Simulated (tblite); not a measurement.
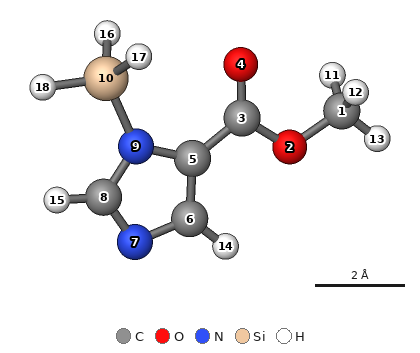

**Figure 1.** The input geometry (ball-and-stick view, seen at a tilt; atoms are numbered from 1 in the order of the input).

## Geometry relaxation, with input and output: C5H8N2O2Si

System: C5H8N2O2Si.
Method: GFN2-xTB geometry optimisation, gas phase (tblite 0.8.0).

It belongs to a series of runs on one base structure; here: H on C replaced by COOCH3.

The program's output
```
step      E/eV     max force
  0    -830.99236    1.728
  1    -831.09620    2.134
  2    -831.14844    0.521
  3    -831.16978    0.402
  4    -831.18240    0.290
  5    -831.19263    0.279
  6    -831.20413    0.289
  7    -831.21344    0.259
  8    -831.22141    0.247
  9    -831.22922    0.261
 10    -831.23836    0.265
 11    -831.24725    0.192
 12    -831.25357    0.134
 13    -831.25744    0.141
 14    -831.26081    0.183
 15    -831.26494    0.190
 16    -831.26997    0.210
 17    -831.27592    0.209
 18    -831.28301    0.243
 19    -831.29118    0.224
 20    -831.29922    0.231
 21    -831.30539    0.175
 22    -831.30967    0.181
 23    -831.31392    0.178
 24    -831.31938    0.203
 25    -831.32562    0.221
 26    -831.33147    0.211
 27    -831.33650    0.229
 28    -831.34121    0.222
 29    -831.34623    0.205
 30    -831.35078    0.150
 31    -831.35422    0.170
 32    -831.35724    0.157
 33    -831.35989    0.133
 34    -831.36178    0.093
 35    -831.36298    0.081
 36    -831.36387    0.069
 37    -831.36485    0.084
 38    -831.36604    0.075
 39    -831.36715    0.074
 40    -831.36805    0.061
 41    -831.36866    0.054
 42    -831.36906    0.043
 43    -831.36935    0.041
 44    -831.36960    0.046
 45    -831.36986    0.039
 46    -831.37014    0.047
 47    -831.37039    0.039
 48    -831.37055    0.023
 49    -831.37065    0.017
 50    -831.37070    0.017
 51    -831.37074    0.015
 52    -831.37077    0.012
 53    -831.37079    0.009
```

Trajectory as extended XYZ (Å, eV, eV/Å), 12 of the 54 frames kept, from step=0 to step=53
```
18
Properties=species:S:1:pos:R:3:forces:R:3 step=0 energy=-830.99236
C     3.2838    0.5094    0.1735   -0.3450   0.0540   0.0230
O     2.1137   -0.3134    0.0553    0.2200   0.6710   0.1520
C     0.9487    0.3615    0.0680   -0.2650   1.3480  -0.0430
O     0.8449    1.5894    0.1405    0.1060  -1.7240  -0.0540
C    -0.1621   -0.5603   -0.0417   -0.6900  -1.3420  -0.1760
C    -0.1382   -1.9424   -0.1510    0.3840  -0.7940  -0.0070
N    -1.3928   -2.4698   -0.2442    0.5400   0.4570   0.0810
C    -2.1976   -1.4354   -0.1955    0.4800  -0.2770  -0.0620
N    -1.5046   -0.2750   -0.0843   -1.1010   1.2830   0.1190
Si   -2.3103    1.2901   -0.0013    0.0250   1.1840   0.1510
H     3.3350    1.1949   -0.6791   -0.0330   0.0400   0.2070
H     3.2581    1.0631    1.1199   -0.0920   0.0620  -0.2370
H     4.1525   -0.1321    0.1750    0.0400  -0.3370  -0.0710
H     0.7445   -2.5840   -0.1606   -0.5390   0.2950  -0.0060
H    -3.2890   -1.4938   -0.2482    0.8210   0.1280   0.0480
H    -1.9066    2.1416   -1.1454    0.0010  -0.3960   0.2700
H    -2.0065    1.9662    1.2896   -0.0040  -0.4020  -0.4070
H    -3.7820    1.0961   -0.0820    0.4510  -0.2500   0.0120
18
Properties=species:S:1:pos:R:3:forces:R:3 step=5 energy=-831.19263
C     3.2755    0.5144    0.1748   -0.1770  -0.0330  -0.0020
O     2.1055   -0.2943    0.0635    0.0050   0.0090  -0.0040
C     0.9202    0.3488    0.0593    0.0860   0.0180   0.0330
O     0.8198    1.5527    0.1407   -0.2350   0.1250  -0.0050
C    -0.1904   -0.5812   -0.0495    0.1220  -0.1480  -0.0100
C    -0.1353   -1.9562   -0.1498    0.1030  -0.0940  -0.0150
N    -1.3830   -2.4649   -0.2416    0.0440   0.1740   0.0170
C    -2.1709   -1.4254   -0.1970   -0.0360  -0.0350   0.0150
N    -1.5294   -0.2393   -0.0782    0.0270   0.0490  -0.0200
Si   -2.3101    1.3559    0.0046    0.2430  -0.1370  -0.0070
H     3.3348    1.2079   -0.6657   -0.0150   0.0430   0.0100
H     3.2522    1.0794    1.1081   -0.0130   0.0540  -0.0050
H     4.1336   -0.1563    0.1675   -0.1540  -0.0500  -0.0170
H     0.7351   -2.5869   -0.1615   -0.1000   0.0750   0.0030
H    -3.2349   -1.4904   -0.2456   -0.1830   0.0150  -0.0080
H    -1.8928    2.1255   -1.1483    0.1330   0.0470  -0.1440
H    -1.9949    1.9472    1.2879    0.1150   0.0230   0.1600
H    -3.7439    1.0694   -0.0809    0.0330  -0.1340  -0.0020
18
Properties=species:S:1:pos:R:3:forces:R:3 step=10 energy=-831.23836
C     3.2447    0.5258    0.1756    0.0920   0.0890   0.0010
O     2.0812   -0.2672    0.0671   -0.1170   0.0040  -0.0020
C     0.8968    0.3563    0.0624   -0.1680   0.1250  -0.0290
O     0.7337    1.5574    0.1397    0.0190  -0.0280   0.0130
C    -0.1792   -0.5991   -0.0540   -0.1550   0.0830   0.0010
C    -0.1331   -1.9693   -0.1532   -0.1260   0.0010   0.0110
N    -1.3885   -2.4543   -0.2387   -0.1010  -0.2000  -0.0170
C    -2.1749   -1.4127   -0.1932    0.0160  -0.0480  -0.0310
N    -1.5096   -0.2393   -0.0829   -0.0790  -0.0550   0.0110
Si   -2.2374    1.3706    0.0070   -0.0430  -0.0270  -0.0140
H     3.3227    1.2242   -0.6570   -0.0180   0.0340  -0.1140
H     3.2401    1.1006    1.1013   -0.0010   0.0030   0.1090
H     4.0687   -0.1815    0.1596    0.1000   0.0530   0.0290
H     0.7312   -2.5961   -0.1624    0.0480  -0.1300  -0.0110
H    -3.2472   -1.4784   -0.2451    0.1540   0.0740   0.0200
H    -1.8380    2.1209   -1.1801    0.0560  -0.0440   0.1230
H    -1.9459    1.9354    1.3210    0.0740  -0.0230  -0.1140
H    -3.6741    1.0131   -0.0788    0.2480   0.0910   0.0140
18
Properties=species:S:1:pos:R:3:forces:R:3 step=14 energy=-831.26081
C     3.2327    0.5454    0.1759   -0.0590   0.0050   0.0010
O     2.0546   -0.2380    0.0685    0.0510   0.0090   0.0000
C     0.8635    0.3722    0.0607    0.0400  -0.0990   0.0000
O     0.6842    1.5704    0.1415   -0.0880  -0.0470  -0.0100
C    -0.1901   -0.6096   -0.0564    0.0390  -0.0660  -0.0060
C    -0.1441   -1.9848   -0.1538    0.0280  -0.0050   0.0040
N    -1.4015   -2.4716   -0.2394    0.0670   0.0170  -0.0040
C    -2.1795   -1.4225   -0.1962   -0.0320  -0.0480  -0.0030
N    -1.5140   -0.2545   -0.0856   -0.0040  -0.0300   0.0050
Si   -2.1889    1.3700    0.0078    0.0600   0.0110   0.0130
H     3.3113    1.2347   -0.6685    0.0100   0.0110   0.0610
H     3.2335    1.1089    1.1123    0.0090   0.0220  -0.0560
H     4.0480   -0.1773    0.1615    0.0120   0.1270   0.0050
H     0.7237   -2.6162   -0.1647   -0.1040  -0.0090  -0.0020
H    -3.2473   -1.4590   -0.2421   -0.0730  -0.0510  -0.0070
H    -1.7926    2.1121   -1.1755    0.0970   0.0310   0.0010
H    -1.9003    1.9260    1.3181    0.1040   0.0290   0.0060
H    -3.6020    1.0001   -0.0758   -0.1570   0.0940  -0.0060
18
Properties=species:S:1:pos:R:3:forces:R:3 step=19 energy=-831.29118
C     3.2051    0.5859    0.1776    0.0810   0.0700   0.0080
O     2.0398   -0.2097    0.0690    0.0020  -0.0810   0.0010
C     0.8287    0.3535    0.0582   -0.0040   0.0310   0.0140
O     0.5833    1.5436    0.1379    0.1350  -0.0660  -0.0050
C    -0.2008   -0.6466   -0.0603   -0.0320  -0.0510   0.0180
C    -0.1595   -2.0182   -0.1555   -0.0940  -0.1290  -0.0430
N    -1.4143   -2.5020   -0.2445   -0.2080  -0.0070   0.0010
C    -2.1973   -1.4531   -0.2008    0.0100   0.1210   0.0280
N    -1.5251   -0.2897   -0.0868    0.0350   0.0730  -0.0100
Si   -2.1215    1.3712    0.0116   -0.0820  -0.0110  -0.0180
H     3.2964    1.2696   -0.6632   -0.0920   0.1540  -0.0800
H     3.2218    1.1449    1.1104   -0.1270   0.1430   0.0940
H     4.0428   -0.1051    0.1672    0.0210  -0.1230  -0.0200
H     0.6842   -2.6703   -0.1694    0.1680  -0.0760   0.0040
H    -3.2693   -1.4714   -0.2425    0.0640  -0.1150  -0.0150
H    -1.6771    2.1132   -1.1579   -0.0200  -0.0450  -0.0020
H    -1.7782    1.9284    1.3099   -0.0210  -0.0390   0.0060
H    -3.5678    1.0620   -0.0727    0.1640   0.1510   0.0210
18
Properties=species:S:1:pos:R:3:forces:R:3 step=24 energy=-831.31938
C     3.1940    0.6310    0.1801   -0.0900  -0.0140  -0.0040
O     2.0473   -0.2092    0.0707    0.0520   0.0530  -0.0040
C     0.8209    0.3201    0.0571    0.0650  -0.1010   0.0000
O     0.5608    1.5077    0.1345    0.0850  -0.0500  -0.0040
C    -0.2049   -0.6899   -0.0607    0.0570   0.0430  -0.0030
C    -0.1864   -2.0656   -0.1627    0.0770   0.0500   0.0240
N    -1.4534   -2.5226   -0.2477    0.1200  -0.0110  -0.0020
C    -2.2114   -1.4567   -0.2004   -0.0390  -0.0490  -0.0030
N    -1.5239   -0.3049   -0.0871    0.0170  -0.0500  -0.0030
Si   -2.0767    1.3730    0.0134    0.1590   0.0850   0.0220
H     3.2584    1.3261   -0.6650   -0.0740  -0.0930   0.1180
H     3.1778    1.2004    1.1166   -0.0490  -0.0740  -0.1340
H     4.0390   -0.0621    0.1678   -0.0820   0.1850   0.0160
H     0.6679   -2.7149   -0.1728   -0.0940  -0.0140  -0.0110
H    -3.2783   -1.5056   -0.2467   -0.1040   0.1070   0.0010
H    -1.6073    2.1033   -1.1510   -0.0350  -0.0300  -0.0660
H    -1.7053    1.9195    1.3075   -0.0550  -0.0420   0.0470
H    -3.5271    1.1569   -0.0654   -0.0120   0.0040   0.0060
18
Properties=species:S:1:pos:R:3:forces:R:3 step=29 energy=-831.34623
C     3.1440    0.6805    0.1813    0.0280  -0.0390  -0.0010
O     2.0579   -0.2238    0.0690   -0.0380  -0.1340  -0.0110
C     0.8234    0.2669    0.0545   -0.0350   0.0520  -0.0090
O     0.5594    1.4568    0.1307   -0.0690   0.0460   0.0030
C    -0.2035   -0.7320   -0.0628   -0.0150  -0.0680   0.0020
C    -0.2040   -2.1072   -0.1638   -0.0560  -0.0440  -0.0200
N    -1.4757   -2.5460   -0.2504   -0.0840   0.0530   0.0090
C    -2.2273   -1.4704   -0.2016    0.0690   0.0850   0.0010
N    -1.5181   -0.3302   -0.0879    0.0350   0.0670   0.0050
Si   -1.9710    1.3867    0.0184   -0.0710  -0.0610  -0.0110
H     3.1755    1.3784   -0.6533   -0.0830   0.0270  -0.1360
H     3.0959    1.2540    1.1050   -0.0880   0.0080   0.1300
H     4.0186    0.0406    0.1747    0.2020   0.0330   0.0150
H     0.6264   -2.7827   -0.1814    0.0220  -0.0080   0.0060
H    -3.3007   -1.4920   -0.2490    0.1220   0.0630   0.0110
H    -1.5341    2.0777   -1.1817    0.0320  -0.0120  -0.0250
H    -1.6383    1.8898    1.3387    0.0280  -0.0080   0.0360
H    -3.4372    1.2593   -0.0521   -0.0010  -0.0580  -0.0050
18
Properties=species:S:1:pos:R:3:forces:R:3 step=34 energy=-831.36178
C     3.1242    0.6970    0.1816   -0.0040   0.0390   0.0030
O     2.0648   -0.2450    0.0669    0.0620   0.0500   0.0110
C     0.8267    0.2419    0.0515    0.0560  -0.0450   0.0070
O     0.5515    1.4320    0.1284    0.0400  -0.0760  -0.0060
C    -0.1953   -0.7575   -0.0636    0.0210   0.0230  -0.0090
C    -0.2190   -2.1332   -0.1672   -0.0070   0.0240   0.0070
N    -1.4988   -2.5462   -0.2505    0.0100   0.0090  -0.0100
C    -2.2248   -1.4536   -0.2012   -0.0230   0.0100   0.0070
N    -1.4995   -0.3295   -0.0872    0.0040  -0.0100  -0.0020
Si   -1.9301    1.3907    0.0207   -0.0220   0.0160   0.0040
H     3.1068    1.3902   -0.6637    0.0120  -0.0140   0.0480
H     3.0286    1.2646    1.1112    0.0050  -0.0080  -0.0490
H     4.0468    0.1177    0.1826   -0.0830   0.0360  -0.0070
H     0.6057   -2.8163   -0.1844   -0.0120  -0.0280   0.0010
H    -3.2933   -1.4560   -0.2468   -0.0720   0.0580   0.0030
H    -1.4974    2.0562   -1.2009    0.0000  -0.0170   0.0660
H    -1.6065    1.8679    1.3585    0.0110  -0.0050  -0.0650
H    -3.3992    1.2854   -0.0474    0.0010  -0.0630  -0.0080
18
Properties=species:S:1:pos:R:3:forces:R:3 step=39 energy=-831.36715
C     3.1111    0.7194    0.1827   -0.0030  -0.0070   0.0000
O     2.0836   -0.2546    0.0682   -0.0410  -0.0050  -0.0060
C     0.8399    0.2149    0.0508   -0.0260   0.0080  -0.0070
O     0.5594    1.4039    0.1264    0.0440   0.0390   0.0080
C    -0.1896   -0.7743   -0.0662    0.0080  -0.0410   0.0100
C    -0.2313   -2.1489   -0.1688   -0.0320  -0.0400  -0.0140
N    -1.5170   -2.5452   -0.2530   -0.0320  -0.0210   0.0080
C    -2.2315   -1.4442   -0.2003    0.0100  -0.0060  -0.0090
N    -1.4896   -0.3319   -0.0870    0.0160  -0.0090  -0.0010
Si   -1.9136    1.3867    0.0220    0.0340  -0.0150   0.0010
H     3.0747    1.4078   -0.6631    0.0040   0.0400   0.0030
H     2.9942    1.2820    1.1102    0.0140   0.0430   0.0040
H     4.0457    0.1680    0.1849    0.0560  -0.0200   0.0050
H     0.5845   -2.8445   -0.1860   -0.0470   0.0000  -0.0030
H    -3.3027   -1.4217   -0.2445    0.0360   0.0040   0.0040
H    -1.4696    2.0449   -1.1929    0.0070   0.0460  -0.0330
H    -1.5773    1.8593    1.3526    0.0050   0.0370   0.0350
H    -3.3798    1.2850   -0.0476   -0.0510  -0.0530  -0.0050
18
Properties=species:S:1:pos:R:3:forces:R:3 step=43 energy=-831.36935
C     3.1126    0.7209    0.1831    0.0240   0.0020   0.0000
O     2.0846   -0.2544    0.0683    0.0300   0.0110   0.0000
C     0.8410    0.2143    0.0505    0.0170   0.0010   0.0020
O     0.5661    1.4044    0.1272   -0.0270  -0.0130  -0.0020
C    -0.1873   -0.7784   -0.0661    0.0010   0.0090  -0.0020
C    -0.2373   -2.1533   -0.1704    0.0020   0.0030   0.0090
N    -1.5245   -2.5448   -0.2528    0.0000   0.0030  -0.0020
C    -2.2319   -1.4398   -0.2007   -0.0070   0.0010   0.0010
N    -1.4851   -0.3314   -0.0875   -0.0040   0.0020   0.0030
Si   -1.9161    1.3841    0.0218   -0.0050   0.0120  -0.0030
H     3.0770    1.4133   -0.6610   -0.0010  -0.0080   0.0090
H     2.9974    1.2883    1.1093    0.0060  -0.0090  -0.0110
H     4.0485    0.1682    0.1851    0.0040   0.0140   0.0050
H     0.5757   -2.8502   -0.1863   -0.0160  -0.0370  -0.0070
H    -3.3017   -1.4068   -0.2425   -0.0120  -0.0190  -0.0030
H    -1.4681    2.0515   -1.1894   -0.0240   0.0180   0.0050
H    -1.5747    1.8660    1.3502   -0.0250   0.0150  -0.0070
H    -3.3851    1.2546   -0.0504    0.0380  -0.0030   0.0040
18
Properties=species:S:1:pos:R:3:forces:R:3 step=48 energy=-831.37055
C     3.1159    0.7270    0.1834   -0.0180   0.0070   0.0010
O     2.0926   -0.2539    0.0680   -0.0180   0.0030   0.0030
C     0.8456    0.2077    0.0503   -0.0130  -0.0140   0.0000
O     0.5636    1.3967    0.1267    0.0020  -0.0070  -0.0020
C    -0.1845   -0.7851   -0.0662    0.0060  -0.0160   0.0020
C    -0.2427   -2.1605   -0.1698    0.0000  -0.0100  -0.0090
N    -1.5317   -2.5449   -0.2531    0.0000   0.0010   0.0040
C    -2.2344   -1.4371   -0.2007    0.0080   0.0080   0.0040
N    -1.4814   -0.3324   -0.0869    0.0160  -0.0020  -0.0030
Si   -1.9093    1.3849    0.0214    0.0220  -0.0020   0.0020
H     3.0727    1.4197   -0.6593    0.0180  -0.0020  -0.0140
H     2.9951    1.2947    1.1081    0.0060  -0.0040   0.0160
H     4.0563    0.1824    0.1875   -0.0070   0.0060  -0.0060
H     0.5595   -2.8704   -0.1894    0.0060   0.0060   0.0030
H    -3.3046   -1.4045   -0.2426    0.0070   0.0080  -0.0010
H    -1.4701    2.0616   -1.1875   -0.0090   0.0070   0.0010
H    -1.5766    1.8747    1.3487   -0.0100   0.0070   0.0000
H    -3.3749    1.2457   -0.0501   -0.0170   0.0050  -0.0010
18
Properties=species:S:1:pos:R:3:forces:R:3 step=53 energy=-831.37079
C     3.1143    0.7291    0.1836    0.0040  -0.0010   0.0000
O     2.0925   -0.2532    0.0686    0.0030  -0.0040   0.0000
C     0.8450    0.2053    0.0503    0.0020   0.0030  -0.0010
O     0.5610    1.3941    0.1262   -0.0080  -0.0020  -0.0010
C    -0.1831   -0.7885   -0.0663    0.0000   0.0000  -0.0020
C    -0.2435   -2.1636   -0.1707    0.0020  -0.0010   0.0030
N    -1.5333   -2.5453   -0.2528    0.0010  -0.0020  -0.0020
C    -2.2337   -1.4359   -0.2001    0.0000  -0.0040  -0.0010
N    -1.4788   -0.3329   -0.0871   -0.0020  -0.0010   0.0010
Si   -1.9053    1.3851    0.0216   -0.0070  -0.0040   0.0000
H     3.0742    1.4203   -0.6606   -0.0040   0.0040   0.0010
H     2.9952    1.2951    1.1097   -0.0020   0.0040   0.0000
H     4.0549    0.1853    0.1869    0.0050  -0.0080   0.0000
H     0.5584   -2.8738   -0.1896    0.0030   0.0000   0.0000
H    -3.3036   -1.4018   -0.2427    0.0010   0.0090   0.0010
H    -1.4719    2.0647   -1.1879   -0.0020   0.0020   0.0010
H    -1.5786    1.8776    1.3493   -0.0010   0.0030   0.0000
H    -3.3724    1.2449   -0.0500    0.0050   0.0040   0.0000
```

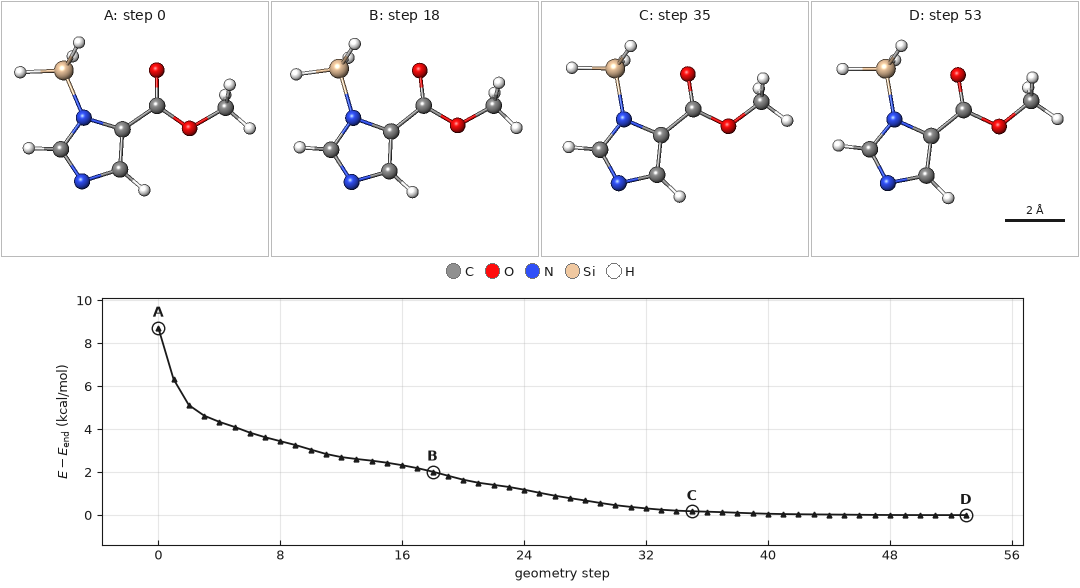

**Figure 2.** Frames of the relaxation (ball-and-stick view, seen at a tilt) above the curves, on which the letters mark them (steps are counted from 0).

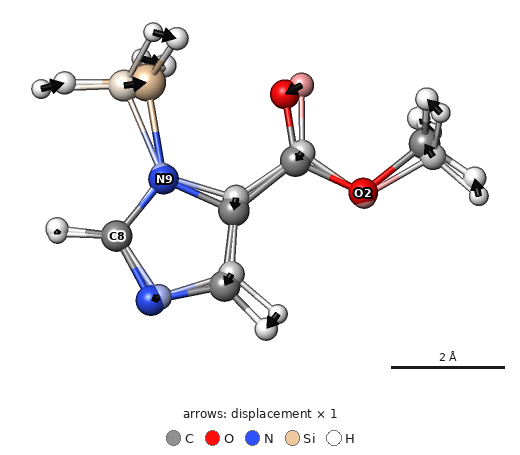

**Figure 3.** Start (faint) and end (solid) with the displacements as black arrows, at true length (ball-and-stick view, seen at a tilt). The two geometries are laid on each other by the best rigid fit. The largest moves after the best rigid fit, 0.44 Å, are those of H16 and H17. Largest moves by element: H 0.44 Å, Si 0.42 Å, O 0.35 Å, C 0.28 Å, N 0.16 Å. Among the contacts that change: Si10–H17 1.489 → 1.453 Å, Si10–H16 1.482 → 1.453 Å, C6–H14 1.091 → 1.071 Å, O2–C3 1.346 → 1.329 Å. Among the angles that change: C3–C5–N9 128.3° → 116.6°, H16–Si10–H17 110.7° → 122.3°, N9–Si10–H18 109.5° → 98.3°. After 53 geometry steps the energy has fallen by 8.73 kcal/mol. Largest force component: 1.7 eV/Å at the start, 0.009 eV/Å at the end. (Atoms are counted from 1 in the order of the input.)

The run was set up as follows.

Input
```
{"job": {"kind": "relax", "xc": "GFN2-xTB", "basis": "xTB"}, "charge": 0, "multiplicity": 1}
C      3.283800     0.509400     0.173500
O      2.113700    -0.313400     0.055300
C      0.948700     0.361500     0.068000
O      0.844900     1.589400     0.140500
C     -0.162100    -0.560300    -0.041700
C     -0.138200    -1.942400    -0.151000
N     -1.392800    -2.469800    -0.244200
C     -2.197600    -1.435400    -0.195500
N     -1.504600    -0.275000    -0.084300
Si    -2.310300     1.290100    -0.001300
H      3.335000     1.194900    -0.679100
H      3.258100     1.063100     1.119900
H      4.152500    -0.132100     0.175000
H      0.744500    -2.584000    -0.160600
H     -3.289000    -1.493800    -0.248200
H     -1.906600     2.141600    -1.145400
H     -2.006500     1.966200     1.289600
H     -3.782000     1.096100    -0.082000
```

The first line tells a small driver script what to run in tblite; the rest is the geometry in Å.

Launched with:
```bash
OMP_NUM_THREADS=1 python <driver script> task.json out
```

Results in brief

```tsv
quantity	value
outcome	converged
total energy	−831.3708 eV
hardware	1 CPU thread, shared host
peak memory	0.18 GiB
```

The GFN2-xTB geometry optimisation behind this (18 atoms in its input) needed 0.37 s of wall time on one thread of Arm Neoverse V2. The machine was shared with other jobs.
